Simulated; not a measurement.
## Geometry relaxation of Mg₂₃NiF₄₈ (part 1 of 2)

System: Mg₂₃NiF₄₈ (defect cell, 72 atoms in the cell).
Method: DFT, PBEsol, PAW, plane waves.

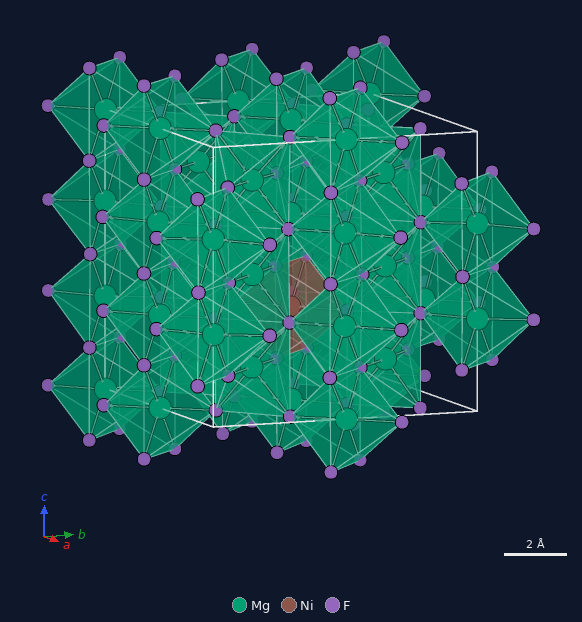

*The input geometry (polyhedral view of the cell of the calculation, seen slightly off an axis; polyhedra are completed across the faces of the cell).*

**Input file**
```yaml
crystal:
  lattice:
    - [9.277031, 0.000000, 0.000000]
    - [0.000000, 9.277031, 0.000000]
    - [0.000000, 0.000000, 9.187052]
  atoms:
    - { symbol: Mg, position: [0.006266, 0.999239, 0.998282] }
    - { symbol: Mg, position: [0.999064, 0.001140, 0.330330] }
    - { symbol: Mg, position: [0.998681, 0.000801, 0.670683] }
    - { symbol: Mg, position: [0.001946, 0.503422, 0.999816] }
    - { symbol: Mg, position: [0.001890, 0.496973, 0.332788] }
    - { symbol: Mg, position: [0.001299, 0.498606, 0.666437] }
    - { symbol: Mg, position: [0.496614, 0.004669, 0.998905] }
    - { symbol: Mg, position: [0.497688, 0.003007, 0.331364] }
    - { symbol: Mg, position: [0.496772, 0.997641, 0.663972] }
    - { symbol: Mg, position: [0.502048, 0.498588, 0.002129] }
    - { symbol: Mg, position: [0.499282, 0.497742, 0.667243] }
    - { symbol: Mg, position: [0.253038, 0.249126, 0.163712] }
    - { symbol: Mg, position: [0.248955, 0.250879, 0.498068] }
    - { symbol: Mg, position: [0.249564, 0.251633, 0.831000] }
    - { symbol: Mg, position: [0.248788, 0.749639, 0.167707] }
    - { symbol: Mg, position: [0.251006, 0.750828, 0.502543] }
    - { symbol: Mg, position: [0.247865, 0.746940, 0.830538] }
    - { symbol: Mg, position: [0.753286, 0.246758, 0.166614] }
    - { symbol: Mg, position: [0.749327, 0.251288, 0.496938] }
    - { symbol: Mg, position: [0.750398, 0.249840, 0.834501] }
    - { symbol: Mg, position: [0.754555, 0.752808, 0.167370] }
    - { symbol: Mg, position: [0.751344, 0.752748, 0.499970] }
    - { symbol: Mg, position: [0.750486, 0.747985, 0.833450] }
    - { symbol: Ni, position: [0.497490, 0.498240, 0.334954] }
    - { symbol: F, position: [0.148642, 0.149186, 0.000778] }
    - { symbol: F, position: [0.150808, 0.151634, 0.338818] }
    - { symbol: F, position: [0.152775, 0.151493, 0.664120] }
    - { symbol: F, position: [0.146739, 0.654592, 0.000386] }
    - { symbol: F, position: [0.150378, 0.650193, 0.330658] }
    - { symbol: F, position: [0.152276, 0.647045, 0.661997] }
    - { symbol: F, position: [0.651780, 0.152356, 0.003046] }
    - { symbol: F, position: [0.650297, 0.150636, 0.332277] }
    - { symbol: F, position: [0.654081, 0.151522, 0.665142] }
    - { symbol: F, position: [0.649588, 0.650215, 0.996939] }
    - { symbol: F, position: [0.653094, 0.650039, 0.331650] }
    - { symbol: F, position: [0.650288, 0.648808, 0.666521] }
    - { symbol: F, position: [0.347251, 0.347429, 0.001176] }
    - { symbol: F, position: [0.346984, 0.347936, 0.334962] }
    - { symbol: F, position: [0.350273, 0.343131, 0.667476] }
    - { symbol: F, position: [0.352825, 0.851008, 0.997384] }
    - { symbol: F, position: [0.350434, 0.850592, 0.334816] }
    - { symbol: F, position: [0.346874, 0.849095, 0.669815] }
    - { symbol: F, position: [0.848120, 0.353036, 0.996087] }
    - { symbol: F, position: [0.847279, 0.351348, 0.332736] }
    - { symbol: F, position: [0.846461, 0.347419, 0.667153] }
    - { symbol: F, position: [0.848430, 0.846303, 0.999297] }
    - { symbol: F, position: [0.845657, 0.848364, 0.337615] }
    - { symbol: F, position: [0.847082, 0.848667, 0.663250] }
    - { symbol: F, position: [0.096618, 0.401464, 0.166320] }
    - { symbol: F, position: [0.095258, 0.404824, 0.500862] }
    - { symbol: F, position: [0.099101, 0.404741, 0.828539] }
    - { symbol: F, position: [0.097603, 0.900830, 0.164991] }
    - { symbol: F, position: [0.101591, 0.902119, 0.500149] }
    - { symbol: F, position: [0.099430, 0.899477, 0.833733] }
    - { symbol: F, position: [0.600652, 0.402850, 0.167727] }
    - { symbol: F, position: [0.597878, 0.399047, 0.498655] }
    - { symbol: F, position: [0.601740, 0.404455, 0.830190] }
    - { symbol: F, position: [0.602832, 0.900308, 0.171622] }
    - { symbol: F, position: [0.596251, 0.902973, 0.498844] }
    - { symbol: F, position: [0.601391, 0.901168, 0.835488] }
    - { symbol: F, position: [0.405163, 0.098349, 0.168275] }
    - { symbol: F, position: [0.402245, 0.093119, 0.498855] }
    - { symbol: F, position: [0.403252, 0.099416, 0.834158] }
    - { symbol: F, position: [0.405329, 0.597147, 0.168537] }
    - { symbol: F, position: [0.398838, 0.596494, 0.496032] }
    - { symbol: F, position: [0.401096, 0.597253, 0.834199] }
    - { symbol: F, position: [0.901569, 0.096055, 0.165060] }
    - { symbol: F, position: [0.905813, 0.097057, 0.497819] }
    - { symbol: F, position: [0.896673, 0.097109, 0.836207] }
    - { symbol: F, position: [0.906092, 0.595392, 0.166530] }
    - { symbol: F, position: [0.900881, 0.604407, 0.497805] }
    - { symbol: F, position: [0.897034, 0.598080, 0.834057] }
  symmetry: { detect: false }
kpoints:
  mp_grid: { grid: [1, 1, 1], shift: [0.25, 0.25, 0.25] }
hamiltonian:
  xc: pbesol
scf:
  occupations: { method: fermi_dirac, width: 0.01 }
relax:
  f_tol: 0.03
  max_steps: 80
  escape_saddle: false
  adjacent_minimum: "off"
output:
  forces: true
  eigenvalues: true
  populations: true
```

Command:
```bash
dft run in.yaml --threads 8 --pin off --max-ram 15200MiB --runs-dir r --events-out ev --progress --plain
```

**Log**
```
Pseudopotentials: kind: paw
Functional definition: PBEsol
  exchange = pbesol_x
  correlation = pbesol_c
Crystal: 72 atoms, lattice volume = 790.668 Å³
Basis set: ecut = 420 eV, 15451 PW (Γ), exchange–correlation on 128×128×128 points (8 copies of the dense FFT grid, shifted against one another)
Bands: 364, of which v1, the nominal top of the filled ones, is band 292 counted from 1 (291 counted from 0)
Symmetry: 1 space group operations
k-points: 1
Non-local potential: Mg, projectors of the file, l = 0: 3, l = 1: 2, l = 2: 1
Non-local potential: Ni, projectors of the file, l = 0: 3, l = 1: 2, l = 2: 3, l = 3: 1
Non-local potential: F, projectors of the file, l = 0: 2, l = 1: 2, l = 2: 1
PAW form: soft (Blöchl's): semilocal exchange-correlation on the pseudo side does not see the compensation charge
PAW frozen core: Mg, regenerated for the run's functional, and the local potential with it (the file was generated under x = pbe(κ = 0.804, μ = 0.2195149727645171), c = pbe(β = 0.06672455060314922))
PAW frozen core: Ni, regenerated for the run's functional, and the local potential with it (the file was generated under x = pbe(κ = 0.804, μ = 0.2195149727645171), c = pbe(β = 0.06672455060314922))
PAW frozen core: F, regenerated for the run's functional, and the local potential with it (the file was generated under x = pbe(κ = 0.804, μ = 0.2195149727645171), c = pbe(β = 0.06672455060314922))
PAW one-centre angular grid: Mg, 110 points (default); XC on 64 Gauss nodes
PAW one-centre angular grid: Ni, 590 points (default); XC on 64 Gauss nodes
PAW one-centre angular grid: F, 110 points (default); XC on 64 Gauss nodes
Initial density: superposition of atomic densities (neutral atoms: chi_scale 0, normalization atom), corrected by the library's trained network
Initial wavefunctions: pseudopotential atomic-orbital guess
Functional: x = pbesol(κ = 0.804, μ = 0.12345679012345678), c = pbesol(β = 0.046)
SCF iter   1: F=—  HF=-88316.492281 eV  |F-HF|=—  |Δ(HF+E_count)|=         —  Δρ=3.01e-2  dr2=2.14e0  ethr=1.77e-3  ⟨swp⟩=6.0  Hψ=1450  notcnv=0  defer=17
preconditioner: auto → LDOS  [insulator: Δε(μ)=0.046 eV  Ē_g=18.933 eV  σ=0.010 eV  W_gap=0.82  n_scr=250 (ndim 8)  ℏωp=26.1 eV  f_vac=0.098  D(μ)=32.77/eV (n_scr^D=256)  ε∞_Penn≈2.9  β→1.0]
SCF iter   2: F=—  HF=-88319.604835 eV  |F-HF|=—  |Δ(HF+E_count)|=    3.11e0  Δρ=6.34e-2  dr2=7.17e0  ethr=3.67e-4  ⟨swp⟩=3.0  Hψ=717  notcnv=0  defer=67  recentre
preconditioner: auto → Resta (q_TF=auto, 2.594 Å⁻¹)  ε∞=2.8  [insulator: Δε(μ)=1.481 eV  Ē_g=19.249 eV  σ=0.010 eV  W_gap=1.00  n_scr=250 (ndim 8)  ℏωp=26.1 eV  f_vac=0.088  D(μ)=0.00/eV (n_scr^D=0)  ε∞_Penn≈2.8  β→0.5]
SCF iter   3: F=—  HF=-88316.646056 eV  |F-HF|=—  |Δ(HF+E_count)|=    2.96e0  Δρ=3.78e-2  dr2=2.09e0  ethr=3.67e-4  ⟨swp⟩=3.0  Hψ=717  notcnv=0  defer=67
SCF iter   4: F=—  HF=-88316.376773 eV  |F-HF|=—  |Δ(HF+E_count)|=   2.69e-1  Δρ=3.40e-2  dr2=1.85e0  ethr=3.58e-4  ⟨swp⟩=3.0  Hψ=427  notcnv=0  defer=67
SCF iter   5: F=—  HF=-88316.301991 eV  |F-HF|=—  |Δ(HF+E_count)|=   7.48e-2  Δρ=3.39e-2  dr2=1.68e0  ethr=3.16e-4  ⟨swp⟩=3.0  Hψ=593  notcnv=0  defer=67
SCF iter   6: F=—  HF=-88316.141162 eV  |F-HF|=—  |Δ(HF+E_count)|=   1.61e-1  Δρ=2.96e-2  dr2=1.28e0  ethr=2.88e-4  ⟨swp⟩=2.0  Hψ=420  notcnv=0  defer=67
SCF iter   7: F=—  HF=-88316.098059 eV  |F-HF|=—  |Δ(HF+E_count)|=   4.31e-2  Δρ=9.60e-3  dr2=1.35e-1  ethr=2.18e-4  ⟨swp⟩=1.0  Hψ=297  notcnv=0  defer=67
SCF iter   8: F=—  HF=-88316.214441 eV  |F-HF|=—  |Δ(HF+E_count)|=   1.16e-1  Δρ=3.22e-2  dr2=1.51e0  ethr=2.30e-5  ⟨swp⟩=2.0  Hψ=592  notcnv=0  defer=67  recentre
SCF iter   9: F=—  HF=-88316.133080 eV  |F-HF|=—  |Δ(HF+E_count)|=   8.14e-2  Δρ=2.85e-2  dr2=1.19e0  ethr=2.30e-5  ⟨swp⟩=2.0  Hψ=298  notcnv=0  defer=67
SCF iter  10: F=—  HF=-88316.095786 eV  |F-HF|=—  |Δ(HF+E_count)|=   3.73e-2  Δρ=1.42e-3  dr2=3.47e-3  ethr=2.30e-5  ⟨swp⟩=2.0  Hψ=298  notcnv=0  defer=67
SCF iter  11: F=—  HF=-88316.135915 eV  |F-HF|=—  |Δ(HF+E_count)|=   4.01e-2  Δρ=2.87e-2  dr2=1.21e0  ethr=5.95e-7  ⟨swp⟩=2.0  Hψ=714  notcnv=0  defer=67
SCF iter  12: F=—  HF=-88316.104958 eV  |F-HF|=—  |Δ(HF+E_count)|=   3.10e-2  Δρ=1.69e-2  dr2=4.17e-1  ethr=5.95e-7  ⟨swp⟩=2.0  Hψ=592  notcnv=0  defer=67
SCF iter  13: F=—  HF=-88316.100206 eV  |F-HF|=—  |Δ(HF+E_count)|=   4.75e-3  Δρ=1.05e-2  dr2=1.61e-1  ethr=5.95e-7  ⟨swp⟩=2.0  Hψ=592  notcnv=0  defer=67
SCF iter  14: F=—  HF=-88316.097895 eV  |F-HF|=—  |Δ(HF+E_count)|=   2.31e-3  Δρ=2.99e-3  dr2=1.31e-2  ethr=5.95e-7  ⟨swp⟩=1.0  Hψ=297  notcnv=0  defer=67
SCF iter  15: F=—  HF=-88316.097703 eV  |F-HF|=—  |Δ(HF+E_count)|=   1.92e-4  Δρ=2.50e-4  dr2=9.18e-5  ethr=5.95e-7  ⟨swp⟩=1.0  Hψ=297  notcnv=0  defer=67
SCF iter  16: F=-88316.097695 eV  HF=-88316.097702 eV  |F-HF|=6.77e-6  |Δ(HF+E_count)|=   1.05e-6  Δρ=6.77e-5  dr2=7.02e-6  ethr=3.85e-9  ⟨swp⟩=11.0  Hψ=2049  notcnv=0
SCF 1 converged in 16 iterations: F = -88316.097695 eV  dr2 = 7.02e-6
  greatest PAW one-centre occupation: 1.002 electrons in one spin orbital (limit 2), on the Ni atom at site 23 (counted from 0), in its partial waves of l = 1
relax step   1: F+E_penalty+E_count = -88316.09769532 eV  Δ(F+E_penalty+E_count) = +0.000e0 eV  max|allowed force component| = 7.511e-1 eV/Å  Δτ_max = 0.0000 Å  (16 SCF iters, dr2 threshold 2.25e-5 eV, accepted)
Initial density: handed on by an earlier stage of this run
Initial wavefunctions: those handed on with the density
iter 1 solved again at ethr=5.45e-5 eV; its pass at ethr=3.10e-3 eV (dr2=3.19e-1 eV) is discarded
SCF iter   1: F=—  HF=-88316.382716 eV  |F-HF|=—  |Δ(HF+E_count)|=         —  Δρ=1.43e-2  dr2=3.21e-1  ethr=5.45e-5  ⟨swp⟩=1.0  Hψ=850  notcnv=0  defer=67
preconditioner: auto → LDOS  [metal: Δε(μ)=0.020 eV  Ē_g=19.081 eV  σ=0.010 eV  W_gap=0.45  n_scr=250 (ndim 8)  ℏωp=26.1 eV  f_vac=0.093  D(μ)=79.30/eV (n_scr^D=1020)  β→1.0]
preconditioner: auto → Resta (q_TF=auto, 2.594 Å⁻¹)  ε∞=2.9  [insulator: Δε(μ)=0.961 eV  Ē_g=19.088 eV  σ=0.010 eV  W_gap=1.00  n_scr=250 (ndim 8)  ℏωp=26.1 eV  f_vac=0.092  D(μ)=0.00/eV (n_scr^D=0)  ε∞_Penn≈2.9  β→0.5]
relax step   2: F+E_penalty+E_count = -88316.36988407 eV  Δ(F+E_penalty+E_count) = -2.722e-1 eV  max|allowed force component| = 5.380e-1 eV/Å  Δτ_max = 0.0362 Å  (17 SCF iters, dr2 threshold 3.53e-5 eV, accepted)
preconditioner: auto → LDOS  [insulator: Δε(μ)=0.065 eV  Ē_g=19.077 eV  σ=0.010 eV  W_gap=0.92  n_scr=250 (ndim 8)  ℏωp=26.1 eV  f_vac=0.093  D(μ)=14.45/eV (n_scr^D=80)  ε∞_Penn≈2.9  β→1.0]
preconditioner: auto → Resta (q_TF=auto, 2.594 Å⁻¹)  ε∞=2.9  [insulator: Δε(μ)=1.102 eV  Ē_g=19.100 eV  σ=0.010 eV  W_gap=1.00  n_scr=250 (ndim 8)  ℏωp=26.1 eV  f_vac=0.093  D(μ)=0.00/eV (n_scr^D=0)  ε∞_Penn≈2.9  β→0.5]
relax step   3: F+E_penalty+E_count = -88316.58996228 eV  Δ(F+E_penalty+E_count) = -2.201e-1 eV  max|allowed force component| = 1.294e-1 eV/Å  Δτ_max = 0.0504 Å  (17 SCF iters, dr2 threshold 1.81e-5 eV, accepted)
preconditioner: auto → LDOS  [insulator: Δε(μ)=0.044 eV  Ē_g=19.079 eV  σ=0.010 eV  W_gap=0.80  n_scr=250 (ndim 8)  ℏωp=26.1 eV  f_vac=0.092  D(μ)=35.62/eV (n_scr^D=304)  ε∞_Penn≈2.9  β→1.0]
preconditioner: auto → Resta (q_TF=auto, 2.594 Å⁻¹)  ε∞=2.9  [insulator: Δε(μ)=1.059 eV  Ē_g=19.095 eV  σ=0.010 eV  W_gap=1.00  n_scr=250 (ndim 8)  ℏωp=26.1 eV  f_vac=0.092  D(μ)=0.00/eV (n_scr^D=0)  ε∞_Penn≈2.9  β→0.5]
SCF iter   8: F=—  HF=-88316.598827 eV  |F-HF|=—  |Δ(HF+E_count)|=   3.84e-3  Δρ=1.26e-2  dr2=2.31e-1  ethr=6.61e-7  ⟨swp⟩=2.0  Hψ=298  notcnv=0  defer=67
SCF iter   9: F=—  HF=-88316.595377 eV  |F-HF|=—  |Δ(HF+E_count)|=   3.45e-3  Δρ=4.73e-3  dr2=3.24e-2  ethr=6.61e-7  ⟨swp⟩=2.0  Hψ=589  notcnv=0  defer=67
SCF iter  10: F=—  HF=-88316.594937 eV  |F-HF|=—  |Δ(HF+E_count)|=   4.40e-4  Δρ=1.48e-3  dr2=3.19e-3  ethr=6.61e-7  ⟨swp⟩=1.0  Hψ=297  notcnv=0  defer=67
SCF iter  11: F=—  HF=-88316.594900 eV  |F-HF|=—  |Δ(HF+E_count)|=   3.68e-5  Δρ=7.47e-4  dr2=8.07e-4  ethr=5.47e-7  ⟨swp⟩=1.0  Hψ=297  notcnv=0  defer=67
SCF iter  12: F=—  HF=-88316.597034 eV  |F-HF|=—  |Δ(HF+E_count)|=   2.13e-3  Δρ=8.38e-4  dr2=1.01e-3  ethr=1.38e-7  ⟨swp⟩=1.0  Hψ=297  notcnv=0  defer=67
SCF iter  13: F=—  HF=-88316.597028 eV  |F-HF|=—  |Δ(HF+E_count)|=   5.81e-6  Δρ=6.21e-4  dr2=5.57e-4  ethr=1.38e-7  ⟨swp⟩=1.0  Hψ=297  notcnv=0  defer=67
SCF iter  14: F=—  HF=-88316.597022 eV  |F-HF|=—  |Δ(HF+E_count)|=   5.59e-6  Δρ=2.73e-4  dr2=1.08e-4  ethr=9.53e-8  ⟨swp⟩=1.0  Hψ=297  notcnv=0  defer=67
SCF iter  15: F=-88316.597020 eV  HF=-88316.597021 eV  |F-HF|=5.23e-7  |Δ(HF+E_count)|=   1.43e-6  Δρ=2.03e-5  dr2=6.06e-7  ethr=1.79e-10  ⟨swp⟩=8.0  Hψ=1606  notcnv=0
SCF 4 converged in 15 iterations: F = -88316.597020 eV  dr2 = 6.06e-7
  greatest PAW one-centre occupation: 1.001 electrons in one spin orbital (limit 2), on the Ni atom at site 23 (counted from 0), in its partial waves of l = 1
relax step   4: F+E_penalty+E_count = -88316.59702045 eV  Δ(F+E_penalty+E_count) = -7.058e-3 eV  max|allowed force component| = 9.575e-3 eV/Å  Δτ_max = 0.0163 Å  (15 SCF iters, dr2 threshold 1.05e-6 eV, accepted)
iter 1 solved again at ethr=7.59e-11 eV; its pass at ethr=3.10e-3 eV (dr2=4.43e-7 eV) is discarded
SCF iter   1: F=—  HF=-88316.596844 eV  |F-HF|=—  |Δ(HF+E_count)|=         —  Δρ=1.68e-5  dr2=4.35e-7  ethr=7.59e-11  ⟨swp⟩=1.0  Hψ=846  notcnv=0
preconditioner: auto → LDOS  [metal: Δε(μ)=0.003 eV  Ē_g=19.077 eV  σ=0.010 eV  W_gap=0.07  n_scr=250 (ndim 8)  ℏωp=26.1 eV  f_vac=0.092  D(μ)=99.57/eV (n_scr^D=1400)  β→1.0]
SCF iter   2: F=—  HF=-88316.597038 eV  |F-HF|=—  |Δ(HF+E_count)|=   1.93e-4  Δρ=8.76e-4  dr2=1.11e-3  ethr=7.44e-11  ⟨swp⟩=2.0  Hψ=590  notcnv=0
SCF iter   3: F=—  HF=-88316.597021 eV  |F-HF|=—  |Δ(HF+E_count)|=   1.66e-5  Δρ=5.48e-5  dr2=4.34e-6  ethr=7.44e-11  ⟨swp⟩=2.0  Hψ=590  notcnv=0
SCF iter   4: F=—  HF=-88316.597021 eV  |F-HF|=—  |Δ(HF+E_count)|=   1.35e-8  Δρ=5.07e-5  dr2=3.77e-6  ethr=7.44e-11  ⟨swp⟩=2.0  Hψ=464  notcnv=0
SCF iter   5: F=—  HF=-88316.597021 eV  |F-HF|=—  |Δ(HF+E_count)|=   2.57e-8  Δρ=3.81e-5  dr2=2.15e-6  ethr=7.44e-11  ⟨swp⟩=1.0  Hψ=297  notcnv=0
SCF iter   6: F=—  HF=-88316.597021 eV  |F-HF|=—  |Δ(HF+E_count)|=   2.37e-8  Δρ=1.68e-5  dr2=4.24e-7  ethr=7.44e-11  ⟨swp⟩=1.0  Hψ=297  notcnv=0
SCF iter   7: F=-88316.597021 eV  HF=-88316.597021 eV  |F-HF|=2.99e-8  |Δ(HF+E_count)|=   3.96e-9  Δρ=4.44e-6  dr2=3.29e-8  ethr=1.71e-11  ⟨swp⟩=2.0  Hψ=806  notcnv=0
SCF 5 converged in 7 iterations: F = -88316.597021 eV  dr2 = 3.29e-8
relax step   5: F+E_penalty+E_count = -88316.59702096 eV  Δ(F+E_penalty+E_count) = -5.064e-7 eV  max|allowed force component| = 1.031e-2 eV/Å  Δτ_max = 0.0000 Å  (7 SCF iters, accepted)
```

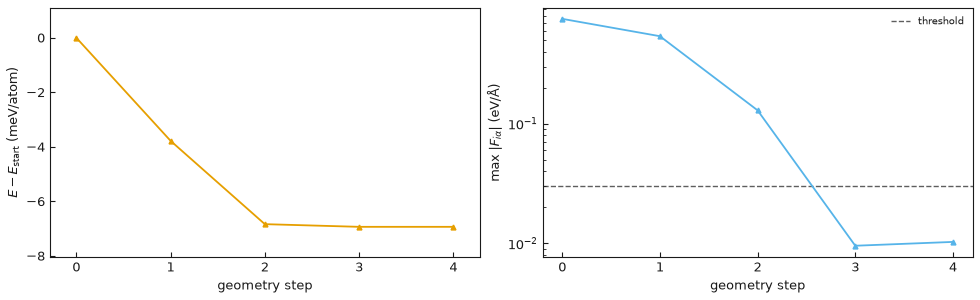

*Progress of the relaxation, step by step (the first geometry is step 0 here and step 1 in the log).*

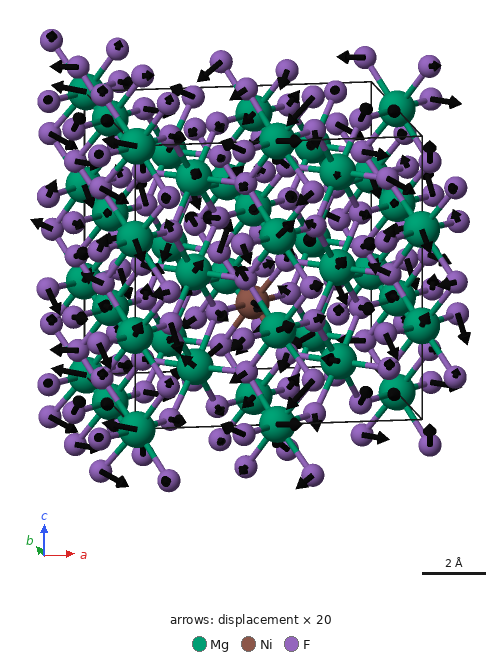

*The starting structure with the displacements as black arrows, magnified 20 times (ball-and-stick view of the cell of the calculation, with bonded neighbours outside it, seen slightly off an axis).*

The atom that moves furthest is F58 (0.065 Å). By element the largest moves are F 0.065 Å, Mg 0.058 Å, Ni 0.034 Å. The cell doesn't change. Among the contacts that change: Mg7–F58 2.104 → 2.002 Å, Mg21–F34 2.075 → 1.997 Å, Mg1–F25 1.918 → 1.990 Å, Mg12–F26 2.075 → 2.004 Å. Among the angles that change: F52–Mg1–F69 175.2° → 179.9°, Mg2–F26–Mg13 133.8° → 129.9°, Mg2–F47–Mg21 126.1° → 129.9°. Over 4 geometry steps the energy falls by 6.9 meV per atom. The largest force component goes from 0.75 to 0.01 eV/Å. (Atoms are counted from 1 in the order of the input.)

A run of the PBEsol relaxation behind this (72 atoms in its input) took 4.8 s (wall time) on one NVIDIA GB200 GPU, with 8 threads of Arm Neoverse V2. The host was shared, so the time is rough. The program was a development build.
